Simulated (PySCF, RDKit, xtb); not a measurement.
# Which structure has the formula C2H2NSi+?, part 4 of 4

Task: start from the formula C2H2NSi+ (charge +1), draw up candidate structures, narrow them down in stages, and characterise the one that lies lowest at 298.15 K.

xtb, the unnamed code and PySCF; isolated molecules.

### 14 Density, orbitals and dipole (PBE0/def2-TZVPD)

start.xyz reads:

```xyz
6

C     -3.629991     1.421013    -0.429200
C     -2.560829     2.039781    -0.048034
N     -1.544095     2.628148     0.314187
Si    -0.183354     3.414352     0.797146
H     -4.241078     0.882504     0.298913
H     -3.925623     1.434265    -1.480892
```

job.py reads:

```python
# C=C=[N+]=[Si]
from pyscf import gto, dft

mol = gto.Mole()
mol.atom = 'start.xyz'
mol.verbose = 3
mol.max_memory = 3720
mol.charge = 1
mol.basis = 'def2-tzvpd'
mol.build()

mf = dft.RKS(mol)
mf.xc = 'pbe0'
mf = mf.density_fit(auxbasis='def2-universal-jkfit')
mf.conv_tol = 1e-09
mf.max_cycle = 100
mf.grids.level = 3
mf.kernel()
if not mf.converged:
    mf = mf.newton().run(mf.mo_coeff, mf.mo_occ)

e_final = mf.e_tot
print('E = %.10f Eh' % e_final)
grad = mf.nuc_grad_method().kernel()
dip = mf.dip_moment()
pop, q = mf.mulliken_pop()
```

Started as:

```bash
$ OMP_NUM_THREADS=2 python job.py
```

Standard output:

```text
converged SCF energy = -421.09663086988
E = -421.0966308699 Eh
--------------- DFRKS gradients ---------------
         x                y                z
0 C    -0.0015946719    -0.0008939817    -0.0005616209
1 C    -0.0019670297    -0.0011475509    -0.0006902997
2 N    -0.0030008328    -0.0017134472    -0.0010409840
3 Si     0.0094563671     0.0054564192     0.0033420716
4 H    -0.0019969069    -0.0018142614     0.0026049979
5 H    -0.0008893677     0.0001248658    -0.0036550637
----------------------------------------------

WARN: System has nonzero charge 1; the dipole moment is origin-dependent.
Location of origin: [0. 0. 0.]

Dipole moment(X, Y, Z, Debye): -7.12858, 12.78521,  1.60516
 ** Mulliken pop  **
pop of  0 C 1s            0.85443
pop of  0 C 2s            1.11711
pop of  0 C 3s            0.52136
pop of  0 C 4s            0.59920
pop of  0 C 5s            0.17704
pop of  0 C 6s           -0.00202
pop of  0 C 2px           0.44786
pop of  0 C 2py           0.40737
pop of  0 C 2pz           0.46986
pop of  0 C 3px           0.38983
pop of  0 C 3py           0.42549
pop of  0 C 3pz           0.44739
pop of  0 C 4px           0.19522
pop of  0 C 4py           0.20037
pop of  0 C 4pz           0.17814
pop of  0 C 3dxy          0.00333
pop of  0 C 3dyz          0.00157
pop of  0 C 3dz^2         0.00323
pop of  0 C 3dxz          0.00240
pop of  0 C 3dx2-y2       0.00295
pop of  0 C 4dxy          0.00475
pop of  0 C 4dyz          0.00246
pop of  0 C 4dz^2         0.00386
pop of  0 C 4dxz          0.00326
pop of  0 C 4dx2-y2       0.00713
pop of  0 C 5dxy          0.00425
pop of  0 C 5dyz          0.00541
pop of  0 C 5dz^2         0.00772
pop of  0 C 5dxz          0.01550
pop of  0 C 5dx2-y2       0.00816
pop of  0 C 4f-3          0.00064
pop of  0 C 4f-2          0.00088
pop of  0 C 4f-1          0.00008
pop of  0 C 4f+0          0.00043
pop of  0 C 4f+1          0.00043
pop of  0 C 4f+2          0.00016
pop of  0 C 4f+3          0.00153
pop of  1 C 1s            0.85666
pop of  1 C 2s            1.11306
pop of  1 C 3s            0.58476
pop of  1 C 4s            0.53493
pop of  1 C 5s           -0.08263
pop of  1 C 6s            0.00647
pop of  1 C 2px           0.51797
pop of  1 C 2py           0.44367
pop of  1 C 2pz           0.27799
pop of  1 C 3px           0.38771
pop of  1 C 3py           0.43541
pop of  1 C 3pz           0.30077
pop of  1 C 4px          -0.01793
pop of  1 C 4py           0.01346
pop of  1 C 4pz          -0.01845
pop of  1 C 3dxy          0.00763
pop of  1 C 3dyz          0.00280
pop of  1 C 3dz^2         0.00335
pop of  1 C 3dxz          0.00645
pop of  1 C 3dx2-y2       0.00893
pop of  1 C 4dxy          0.01768
pop of  1 C 4dyz          0.01281
pop of  1 C 4dz^2         0.01105
pop of  1 C 4dxz          0.02503
pop of  1 C 4dx2-y2       0.04584
pop of  1 C 5dxy         -0.01019
pop of  1 C 5dyz         -0.00061
pop of  1 C 5dz^2        -0.00103
pop of  1 C 5dxz          0.00258
pop of  1 C 5dx2-y2      -0.00809
pop of  1 C 4f-3          0.00228
pop of  1 C 4f-2          0.00274
pop of  1 C 4f-1          0.00091
pop of  1 C 4f+0          0.00101
pop of  1 C 4f+1          0.00277
pop of  1 C 4f+2          0.00171
pop of  1 C 4f+3          0.00546
pop of  2 N 1s            0.81810
pop of  2 N 2s            1.15274
pop of  2 N 3s            0.55273
pop of  2 N 4s            0.79734
pop of  2 N 5s            0.17983
pop of  2 N 6s           -0.16793
pop of  2 N 2px           0.53229
pop of  2 N 2py           0.52386
pop of  2 N 2pz           0.48966
pop of  2 N 3px           0.49830
pop of  2 N 3py           0.55873
pop of  2 N 3pz           0.54890
pop of  2 N 4px           0.03693
pop of  2 N 4py           0.19385
pop of  2 N 4pz           0.23365
pop of  2 N 3dxy          0.00147
pop of  2 N 3dyz          0.00036
pop of  2 N 3dz^2         0.00047
pop of  2 N 3dxz          0.00076
pop of  2 N 3dx2-y2       0.00134
pop of  2 N 4dxy          0.00582
pop of  2 N 4dyz          0.00194
pop of  2 N 4dz^2         0.00098
pop of  2 N 4dxz          0.00150
pop of  2 N 4dx2-y2       0.01138
pop of  2 N 5dxy          0.01437
pop of  2 N 5dyz          0.00570
pop of  2 N 5dz^2         0.00391
pop of  2 N 5dxz          0.00545
pop of  2 N 5dx2-y2       0.02953
pop of  2 N 4f-3          0.00075
pop of  2 N 4f-2          0.00073
pop of  2 N 4f-1          0.00023
pop of  2 N 4f+0          0.00030
pop of  2 N 4f+1          0.00071
pop of  2 N 4f+2          0.00043
pop of  2 N 4f+3          0.00121
pop of  3 Si 1s           2.00496
pop of  3 Si 2s           0.58302
pop of  3 Si 3s           1.37941
pop of  3 Si 4s           1.26478
pop of  3 Si 5s           0.76175
pop of  3 Si 6s           0.00173
pop of  3 Si 2px          1.37659
pop of  3 Si 2py          1.36841
pop of  3 Si 2pz          1.35939
pop of  3 Si 3px          0.56139
pop of  3 Si 3py          0.56676
pop of  3 Si 3pz          0.57205
pop of  3 Si 4px          0.18504
pop of  3 Si 4py          0.14883
pop of  3 Si 4pz          0.10874
pop of  3 Si 5px          0.40949
pop of  3 Si 5py          0.28391
pop of  3 Si 5pz          0.12222
pop of  3 Si 6px          0.09302
pop of  3 Si 6py          0.07471
pop of  3 Si 6pz          0.03061
pop of  3 Si 3dxy         0.03068
pop of  3 Si 3dyz         0.00808
pop of  3 Si 3dz^2        0.01164
pop of  3 Si 3dxz         0.01886
pop of  3 Si 3dx2-y2      0.02548
pop of  3 Si 4dxy         0.02438
pop of  3 Si 4dyz         0.00910
pop of  3 Si 4dz^2        0.01139
pop of  3 Si 4dxz         0.02060
pop of  3 Si 4dx2-y2      0.02830
pop of  3 Si 5dxy         0.00026
pop of  3 Si 5dyz         0.00009
pop of  3 Si 5dz^2        0.00019
pop of  3 Si 5dxz         0.00033
pop of  3 Si 5dx2-y2      0.00002
pop of  3 Si 4f-3         0.00451
pop of  3 Si 4f-2         0.00439
pop of  3 Si 4f-1         0.00148
pop of  3 Si 4f+0         0.00206
pop of  3 Si 4f+1         0.00419
pop of  3 Si 4f+2         0.00272
pop of  3 Si 4f+3         0.00828
pop of  4 H 1s            0.25124
pop of  4 H 2s            0.44343
pop of  4 H 3s            0.01173
pop of  4 H 2px           0.00770
pop of  4 H 2py           0.00746
pop of  4 H 2pz           0.00847
pop of  4 H 3px           0.00444
pop of  4 H 3py           0.00945
pop of  4 H 3pz          -0.00188
pop of  5 H 1s            0.25123
pop of  5 H 2s            0.44343
pop of  5 H 3s            0.01177
pop of  5 H 2px           0.00467
pop of  5 H 2py           0.00439
pop of  5 H 2pz           0.01458
pop of  5 H 3px           0.00399
pop of  5 H 3py           0.00900
pop of  5 H 3pz          -0.00098
 ** Mulliken atomic charges  **
charge of    0C =     -0.50877
charge of    1C =      0.50505
charge of    2N =     -0.03830
charge of    3Si =      0.52615
charge of    4H =      0.25795
charge of    5H =      0.25792
```

Wall time 8.4 s (2 threads of AMD EPYC 9R45 (Zen 5), shared host); peak memory 1.5 GiB.

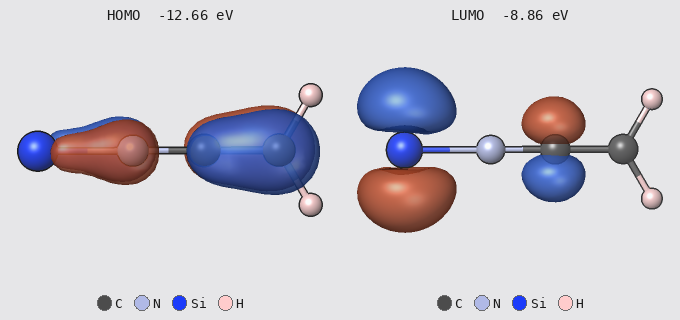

Frontier orbitals of this run, surfaces at ±0.2 Å^-3/2.

### 15 Electronic excitations (TD-B3LYP/def2-SVPD)

An in-house driver calls PySCF's response routines at TD-B3LYP/def2-SVPD; it has no typed input.

Standard output:

```text
coarse grid: 6104 points
cycle   1  E = -421.0386087827  dE =  7.517e-01  |g| = 4.383e-01  |ddm| = 4.438e+00
cycle   2  E = -420.8239061477  dE =  2.147e-01  |g| = 8.864e-01  |ddm| = 1.675e+00
cycle   3  E = -421.0961421505  dE = -2.722e-01  |g| = 1.222e-01  |ddm| = 1.061e+00
cycle   4  E = -421.1004966832  dE = -4.355e-03  |g| = 5.998e-02  |ddm| = 2.051e-01
cycle   5  E = -421.1014723812  dE = -9.757e-04  |g| = 8.990e-03  |ddm| = 9.248e-02
cycle   6  E = -421.1014779558  dE = -5.575e-06  |g| = 7.464e-03  |ddm| = 1.630e-02
cycle   7  E = -421.1014939836  dE = -1.603e-05  |g| = 9.178e-04  |ddm| = 6.846e-03
cycle   8  E = -421.1014943517  dE = -3.681e-07  |g| = 1.898e-04  |ddm| = 2.229e-03
final grid: 56080 points
cycle   9  E = -421.1605173020  dE = -8.845e-06  |g| = 2.647e-03  |ddm| = 5.773e-02
cycle  10  E = -421.1605135148  dE =  3.787e-06  |g| = 4.402e-03  |ddm| = 7.290e-03
cycle  11  E = -421.1605191803  dE = -5.666e-06  |g| = 4.114e-04  |ddm| = 4.982e-03
cycle  12  E = -421.1605192355  dE = -5.518e-08  |g| = 8.507e-05  |ddm| = 6.456e-04
cycle  13  E = -421.1605192362  dE = -6.843e-10  |g| = 7.357e-05  |ddm| = 1.643e-04
cycle  14  E = -421.1605192379  dE = -1.745e-09  |g| = 7.189e-06  |ddm| = 8.770e-05
cycle  15  E = -421.1605192379  dE = -6.366e-12  |g| = 4.582e-06  |ddm| = 1.402e-05
converged SCF energy = -421.1605192379

Static polarisability (au): isotropic 60.284, principal 35.369 36.925 108.559

Singlet excitations
state   eV       nm        f      main configurations
  1   2.1650    572.7   0.00000   H->L 0.99
  2   4.2579    291.2   0.20922   H->L+1 0.87, H-2->L 0.12
  3   5.1276    241.8   0.00000   H->L+2 0.97
  4   5.4669    226.8   0.07126   H-1->L 0.97
  5   6.5103    190.4   0.00000   H-3->L 0.91
  6   6.5333    189.8   0.52806   H-2->L 0.80, H->L+1 0.10
  7   6.5695    188.7   0.00001   H-2->L+1 0.93
  8   6.6098    187.6   0.09648   H-1->L+1 0.83, H->L+3 0.14

Triplet excitations (Tamm-Dancoff, eV): 1.9293 2.6137 3.6680
```

Wall time 2.7 s (2 threads of AMD EPYC 9R45 (Zen 5), shared host); peak memory 0.36 GiB.

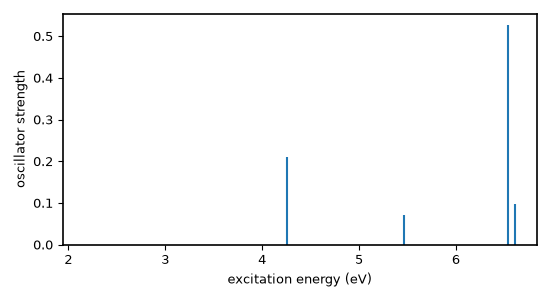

Vertical excitations as sticks.

The roots found:

| excited state | energy (eV) | strength |
| --- | --- | --- |
| 1 | 2.165 | 0.0000 |
| 2 | 4.258 | 0.2092 |
| 3 | 5.128 | 0.0000 |
| 4 | 5.467 | 0.0713 |
| 5 | 6.510 | 0.0000 |
| 6 | 6.533 | 0.5281 |
| 7 | 6.569 | 0.0000 |
| 8 | 6.610 | 0.0965 |

### 16 NMR shieldings (GIAO PBE0/pcSseg-1)

An in-house driver calls PySCF's response routines at GIAO PBE0/pcSseg-1; it has no typed input.

Standard output:

```text
coarse grid: 6104 points
cycle   1  E = -420.9338121980  dE =  7.839e-01  |g| = 4.119e-01  |ddm| = 2.395e+00
cycle   2  E = -420.8122408583  dE =  1.216e-01  |g| = 7.333e-01  |ddm| = 1.197e+00
cycle   3  E = -420.9858832992  dE = -1.736e-01  |g| = 9.062e-02  |ddm| = 7.298e-01
cycle   4  E = -420.9880257148  dE = -2.142e-03  |g| = 4.941e-02  |ddm| = 1.125e-01
cycle   5  E = -420.9886719005  dE = -6.462e-04  |g| = 9.957e-03  |ddm| = 4.383e-02
cycle   6  E = -420.9886843837  dE = -1.248e-05  |g| = 5.043e-03  |ddm| = 8.953e-03
cycle   7  E = -420.9886909858  dE = -6.602e-06  |g| = 1.369e-03  |ddm| = 3.998e-03
final grid: 56080 points
cycle   8  E = -421.0107262865  dE = -9.034e-06  |g| = 3.567e-03  |ddm| = 1.668e-02
cycle   9  E = -421.0107228439  dE =  3.443e-06  |g| = 4.647e-03  |ddm| = 5.684e-03
cycle  10  E = -421.0107290661  dE = -6.222e-06  |g| = 9.103e-04  |ddm| = 4.413e-03
cycle  11  E = -421.0107293428  dE = -2.767e-07  |g| = 2.384e-04  |ddm| = 1.110e-03
cycle  12  E = -421.0107293551  dE = -1.236e-08  |g| = 6.965e-05  |ddm| = 1.919e-04
cycle  13  E = -421.0107293562  dE = -1.080e-09  |g| = 1.019e-05  |ddm| = 4.562e-05
cycle  14  E = -421.0107293562  dE = -2.467e-11  |g| = 4.283e-06  |ddm| = 8.814e-06
converged SCF energy = -421.0107293562

GIAO shielding tensors (ppm)
atom      isotropic    diamagn.    paramagn.     s11        s22        s33       span
  0 C      153.386     257.166    -103.780     70.040    171.857    218.260    148.220
  1 C      -59.112     261.386    -320.497    -74.640    -67.159    -35.537     39.103
  2 N       19.096     333.191    -314.095    -83.508    -70.119    210.915    294.423
  3 Si     236.417     875.659    -639.242    129.223    220.243    359.783    230.561
  4 H       25.364      25.941      -0.577     23.131     24.807     28.155      5.024
  5 H       25.364      25.222       0.142     23.130     24.810     28.152      5.021
```

It took 2.7 s on 2 threads of AMD EPYC 9R45 (Zen 5), shared host; peak memory 0.31 GiB.

Isotropic shieldings (absolute, not shifts):

| atoms | shielding (ppm) |
| --- | --- |
| C1 | 153.4 |
| C2 | -59.1 |
| N3 | 19.1 |
| Si4 | 236.4 |
| H5 | 25.36 |
| H6 | 25.36 |

### 17 One electron fewer at the same geometry (PBE0/def2-TZVPD)

run.py reads:

```python
from pyscf import gto, dft

system = gto.M(
    atom=[
    ('C', (-3.629991, 1.421013, -0.429200)),
    ('C', (-2.560829, 2.039781, -0.048034)),
    ('N', (-1.544095, 2.628148, 0.314187)),
    ('Si', (-0.183354, 3.414352, 0.797146)),
    ('H', (-4.241078, 0.882504, 0.298913)),
    ('H', (-3.925623, 1.434265, -1.480892)),
],
    charge=2,
    basis='def2-tzvpd',
    spin=1,
    max_memory=3720,
    verbose=3,
)

calc0 = dft.UKS(system, xc='pbe0')
calc0 = calc0.density_fit(auxbasis='def2-universal-jkfit')
calc0.grids.level = 3
calc0.max_cycle = 100
calc0.conv_tol = 1e-09
calc0.kernel()
if not calc0.converged:
    calc0 = calc0.newton().run(calc0.mo_coeff, calc0.mo_occ)
for _ in range(3):
    mo, _, stable, _ = calc0.stability(return_status=True)
    if stable:
        break
    calc0.kernel(calc0.make_rdm1(mo, calc0.mo_occ))

energy = calc0.e_tot
print('E = %.10f Eh' % energy)
```

Started as:

```bash
$ OMP_NUM_THREADS=2 python run.py
```

Standard output:

```text
WARN: HOMO -0.27300849433913 >= LUMO -0.27300849433913

converged SCF energy = -420.554352372513  <S^2> = 0.75890368  2S+1 = 2.008884
<class 'pyscf.df.df_jk.DFUKS'> wavefunction is stable in the internal stability analysis
E = -420.5543523725 Eh
```

It took 48 s on 2 threads of AMD EPYC 9R45 (Zen 5), shared host; peak memory 0.7 GiB.

### 18 One electron more at the same geometry (PBE0/def2-TZVPD)

calc.py reads:

```python
from pyscf import gto, dft

molecule = gto.Mole()
molecule.atom = '''
C   -3.629991   1.421013  -0.429200
C   -2.560829   2.039781  -0.048034
N   -1.544095   2.628148   0.314187
Si  -0.183354   3.414352   0.797146
H   -4.241078   0.882504   0.298913
H   -3.925623   1.434265  -1.480892
'''
molecule.basis = 'def2-tzvpd'
molecule.max_memory = 3720
molecule.spin = 1
molecule.verbose = 3
molecule.build()

myscf = dft.UKS(molecule)
myscf.xc = 'pbe0'
myscf = myscf.density_fit(auxbasis='def2-universal-jkfit')
myscf.conv_tol = 1e-09
myscf.grids.level = 3
myscf.max_cycle = 100
myscf.kernel()
if not myscf.converged:
    myscf = myscf.newton().run(myscf.mo_coeff, myscf.mo_occ)
for _ in range(3):
    mo, _, stable, _ = myscf.stability(return_status=True)
    if stable:
        break
    myscf.kernel(myscf.make_rdm1(mo, myscf.mo_occ))

e_tot = myscf.e_tot
print('Final energy', e_tot)
```

Started as:

```bash
$ OMP_NUM_THREADS=2 python calc.py
```

Standard output:

```text
WARN: HOMO -0.139128110284965 >= LUMO -0.139128110284965

converged SCF energy = -421.353031063208  <S^2> = 0.77170471  2S+1 = 2.0215882
<class 'pyscf.df.df_jk.DFUKS'> wavefunction is stable in the internal stability analysis
Final energy -421.3530310632082
```

Run time: 56 s. Hardware: 2 threads of AMD EPYC 9R45 (Zen 5), shared host; peak memory 0.71 GiB.

### 19 The triplet at the same geometry (PBE0/def2-TZVPD)

input.xyz reads:

```xyz
6
C2H2NSi
C     -3.629991     1.421013    -0.429200
C     -2.560829     2.039781    -0.048034
N     -1.544095     2.628148     0.314187
Si    -0.183354     3.414352     0.797146
H     -4.241078     0.882504     0.298913
H     -3.925623     1.434265    -1.480892
```

job.py reads:

```python
from pyscf import gto, dft

system = gto.M(
    atom='input.xyz',
    verbose=3,
    basis='def2-tzvpd',
    max_memory=3720,
    charge=1,
    spin=2,
)

mf = dft.UKS(system)
mf.xc = 'pbe0'
mf = mf.density_fit(auxbasis='def2-universal-jkfit')
mf.max_cycle = 100
mf.grids.level = 3
mf.conv_tol = 1e-09
mf.kernel()
if not mf.converged:
    mf = mf.newton().run(mf.mo_coeff, mf.mo_occ)
for _ in range(3):
    mo, _, stable, _ = mf.stability(return_status=True)
    if stable:
        break
    mf.kernel(mf.make_rdm1(mo, mf.mo_occ))

etot = mf.e_tot
print('Final energy', etot)
```

Started as:

```bash
$ OMP_NUM_THREADS=2 python job.py
```

Standard output:

```text
WARN: HOMO -0.139128110284965 >= LUMO -0.27300849433913

WARN: HOMO -0.411476561110412 >= LUMO -0.418568169800359

WARN: HOMO -0.402798350566549 >= LUMO -0.403926934890528

WARN: HOMO -0.393406386072797 >= LUMO -0.395606031699444

converged SCF energy = -421.028358947172  <S^2> = 2.0216296  2S+1 = 3.0143853
<class 'pyscf.df.df_jk.DFUKS'> wavefunction is stable in the internal stability analysis
Final energy -421.0283589471716
```

Wall time 53 s (2 threads of AMD EPYC 9R45 (Zen 5), shared host); peak memory 0.71 GiB.

### 20 Stability of the closed-shell solution (PBE0/def2-SVP)

input.py reads:

```python
from pyscf import gto, dft

mol = gto.Mole()
mol.atom = [
    ('C', (-3.629991, 1.421013, -0.429200)),
    ('C', (-2.560829, 2.039781, -0.048034)),
    ('N', (-1.544095, 2.628148, 0.314187)),
    ('Si', (-0.183354, 3.414352, 0.797146)),
    ('H', (-4.241078, 0.882504, 0.298913)),
    ('H', (-3.925623, 1.434265, -1.480892)),
]
mol.basis = 'def2-svp'
mol.spin = 0
mol.charge = 1
mol.verbose = 3
mol.max_memory = 3720
mol.build()

mf = dft.RKS(mol, xc='pbe0')
mf = mf.density_fit(auxbasis='def2-universal-jkfit')
mf.grids.level = 3
mf.max_cycle = 100
mf.kernel()
if not mf.converged:
    mf = mf.newton().run(mf.mo_coeff, mf.mo_occ)

e_tot = mf.e_tot
print(f'total energy: {e_tot:.8f} hartree')
mo_i, mo_e, stable_i, stable_e = mf.stability(internal=True, external=True, return_status=True)
print('stable: internal', stable_i, 'external', stable_e)
```

Started as:

```bash
$ OMP_NUM_THREADS=2 python input.py
```

Standard output:

```text
converged SCF energy = -420.849456709804
total energy: -420.84945671 hartree
<class 'pyscf.df.df_jk.DFRKS'> wavefunction is stable in the internal stability analysis
<class 'pyscf.df.df_jk.DFRKS'> wavefunction is stable in the real -> complex stability analysis
<class 'pyscf.df.df_jk.DFRKS'> wavefunction is stable in the RHF/RKS -> UHF/UKS stability analysis
stable: internal True external True
```

It took 12 s on 2 threads of AMD EPYC 9R45 (Zen 5), shared host; peak memory 0.42 GiB.

### 21 Outcome

The summary covers parts 1 to 4.

| quantity | value |
| --- | --- |
| lowest structure found | C=C=[N+]=[Si], singlet |
| next finalist | [NH+]#CC=[Si], singlet, 13.4 kcal/mol higher in G |
| share at equilibrium, among the finalists | 100.0 % |
| funnel | 130 starts, 69 minima at GFN2-xTB from these starts (72 with those found later), 8 screening runs, 1 rescued, 4 relaxed, 3 ranked |
| lowest excitation (TD-B3LYP/def2-SVPD) | 2.17 eV (f = 0.000) |
| strongest of the states computed, same level | 6.53 eV (f = 0.528) |
| lowest triplet excitation, same level, Tamm-Dancoff | 1.93 eV |

`C=C=[N+]=[Si]` comes out lowest. Among the finalists first place is clear (13.4 kcal/mol); structures outside the list aren't covered. GFN2-xTB, HF/STO-3G, r2SCAN-D4/def2-SVP, PBE0-D3(BJ)/pcseg-1, HF/def2-SVP and MP2/def2-SVP already put its bonding pattern lowest among the structures in one piece. A large T1 diagnostic among the finalists warns that one reference determinant may not suffice. It concerns: the winner. The search is not exhaustive (a finite list of starts, one conformer a finalist), so a lower isomer can't be ruled out. Patterns outside the rules of the enumeration were met only by chance.
